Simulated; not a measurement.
TaAlH$_{3}$OF$_{5}$: several calculations on one system

## 1. Relaxation

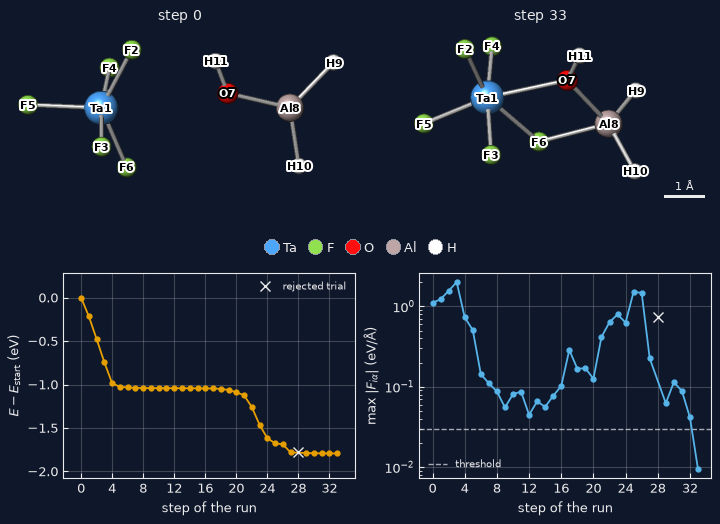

First and last geometry of a relaxation of TaAlH3OF5, with the history of the run. A ball-and-stick model, seen at a tilt.

The run was meant to prepare an end point of a later path (reaction) calculation, from a guessed geometry; whether the relaxed structure still is that end point isn't judged here.

Computed with RHF/def2-SVP. Settings: no spin polarisation; force threshold 0.03 eV/Å; at most 50 steps.

### Read the history and describe the run.

It converged. The atom that moves furthest after the best rigid fit is H9 (2.13 Å). By element the largest moves are H 2.13 Å, F 1.47 Å, Al 1.14 Å, Ta 0.71 Å, O 0.67 Å. Some distances before and after: F6–Al8 4.386 → 1.864 Å, Ta1–Al8 4.736 → 3.174 Å, Ta1–O7 3.199 → 2.102 Å, Ta1–H11 3.172 → 2.772 Å. New bonds form, among them: F6–Al8 (4.39 → 1.86 Å), Ta1–O7 (3.20 → 2.10 Å). Bond angles that change, for instance: F2–Ta1–F6 136.0° → 158.7°, F5–Ta1–F6 111.2° → 97.8°, F2–Ta1–F5 112.8° → 103.5°. The energy falls by 1.793 eV in 32 accepted moves (33 points after the start). The largest force component goes from 1.1 to 0.0095 eV/Å. The line search rejected the trial step at point 28 of the run, counted from 0.

Limits of the set-up: Hartree-Fock leaves out electron correlation.

## 2. Relaxation

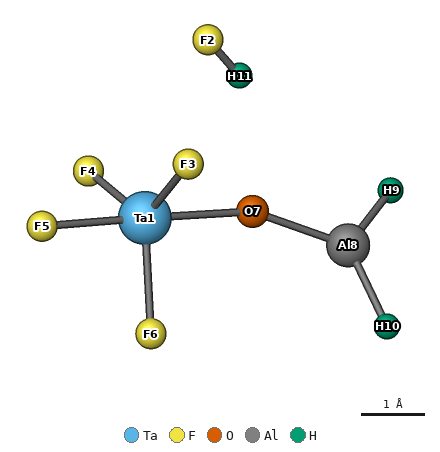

TaAlH3OF5, before the relaxation. A ball-and-stick model, seen at a tilt.

The run was meant to prepare an end point of a later path (reaction) calculation, from a guessed geometry; whether the relaxed structure still is that end point isn't judged here.

Computed with an electronic-structure code, RHF/def2-SVP.

The input:
```yaml
crystal:
  periodic: [false, false, false]
  atoms:
    - { symbol: Ta, position_ang: [-0.474532, -0.151859, 0.149741] }
    - { symbol: F, position_ang: [2.62799, -0.415128, 0.422105] }
    - { symbol: F, position_ang: [0.075424, 0.453991, 1.815755] }
    - { symbol: F, position_ang: [0.435136, -0.040666, -1.464362] }
    - { symbol: F, position_ang: [-1.188214, 1.563201, -0.176496] }
    - { symbol: F, position_ang: [-2.193072, -0.842889, 0.041727] }
    - { symbol: O, position_ang: [0.235309, -1.950951, 0.504005] }
    - { symbol: Al, position_ang: [0.196845, -3.607521, 0.969219] }
    - { symbol: H, position_ang: [1.470743, -4.468547, 0.594401] }
    - { symbol: H, position_ang: [-1.06884, -4.140332, 1.740359] }
    - { symbol: H, position_ang: [2.329112, -1.267799, 0.298845] }
basis:
  gaussian: { orbitals: def2-SVP }
hamiltonian:
  xc: hf
relax:
  f_tol: 0.03
  max_steps: 50
output:
  orbitals: {}
```

Run as
```bash
dft run input.yaml --threads 4 --pin off --max-ram 5120MiB --backend cpu --events-out ev --progress --plain --runs-dir out
```

**Where does the relaxation end?**

The atom that moves furthest after the best rigid fit is F5 (1.65 Å). Largest moves by element: F 1.65 Å, H 1.58 Å, O 0.50 Å, Ta 0.24 Å, Al 0.20 Å. Near-neighbour distances that change, for instance: Ta1–F2 3.126 → 2.386 Å, Ta1–H11 3.021 → 2.782 Å, Ta1–O7 1.966 → 1.859 Å, Ta1–F3 1.856 → 1.891 Å. New bonds form, among them: Ta1–F2 (3.13 → 2.39 Å). Among the angles between lasting bonds that change: F3–Ta1–F4 128.0° → 166.1°, F5–Ta1–O7 178.9° → 148.9°, F3–Ta1–F6 116.6° → 96.1°. The energy falls by 14.1 kcal/mol in 27 accepted moves (30 points after the start). Largest force component: 1.4 eV/Å at the start, 0.02 eV/Å at the end. The line search rejected the trial steps at points 9, 17, 19 of the run, counted from 0.

Final geometry:

```xyz
11

Ta   -0.3822   -0.3611    0.2113
F     1.9966   -0.5369    0.2604
F    -0.1664    0.1440    2.0211
F    -0.1651   -0.7212   -1.6324
F     0.4431    1.3212   -0.1862
F    -2.2065   -0.0734    0.1416
O    -0.2003   -2.1613    0.6379
Al    0.1682   -3.8034    1.0204
H     1.6789   -4.2227    1.0171
H    -1.0376   -4.7515    1.3397
H     2.3171    0.2978    0.0644
```

After the run, drawn alike:

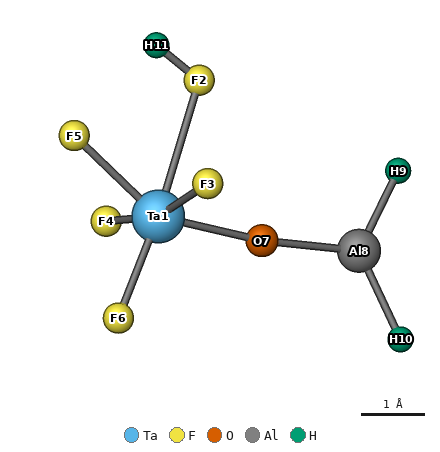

Limits of the set-up: the start holds two separate molecules, 2.2 Å apart at their closest, whose relative position is a soft coordinate and is computed without a dispersion correction; Hartree-Fock leaves out electron correlation.

## 3. Path

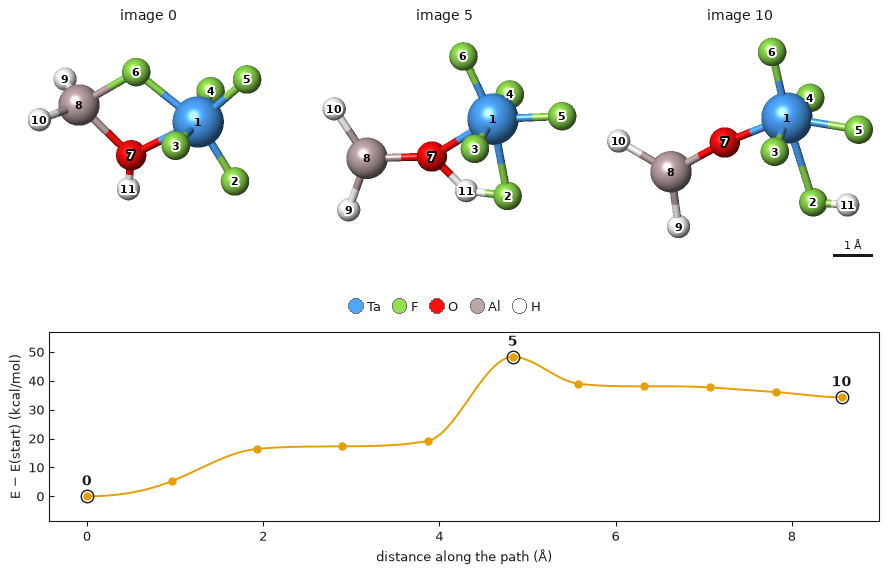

A nudged-elastic-band calculation for TaAlH3OF5. Images are numbered from 0 (start) to 10 (end). The picture is a ball-and-stick view, seen at a tilt.

These are results of RHF/def2-SVP, not measurements. Settings: 9 movable images; climbing image; force threshold 0.05 eV/Å; iteration limit 45; starting path through a guess of the saddle point.

> What happens along the path, and what is the barrier?

Breaking: F6–Al8 (1.86 → 4.03 at the top → 4.51 Å), O7–H11 (0.95 → 1.26 at the top → 3.57 Å). Forming: F2–H11 (2.88 → 1.09 at the top → 0.92 Å). Forward barrier 48.3 kcal/mol, backward barrier 14.0 kcal/mol, with image 5 at the top; the reaction energy is +34.3 kcal/mol. The band converged in 39 iterations. The largest component of the band force went from 2600 to 0.04 eV/Å. The climbing image converged on the top of the path. Its vibrational analysis gives one imaginary mode (1253i cm⁻¹), as a transition state must have.

Limits of the set-up: Hartree-Fock leaves out electron correlation.

Timing: 4 timed runs behind this needed 1.8 to 19 min of wall time each, on 4 threads of Intel Xeon Platinum 8259CL (Skylake/Cascade Lake). The hosts were shared, so the times are rough. The program was a development build.
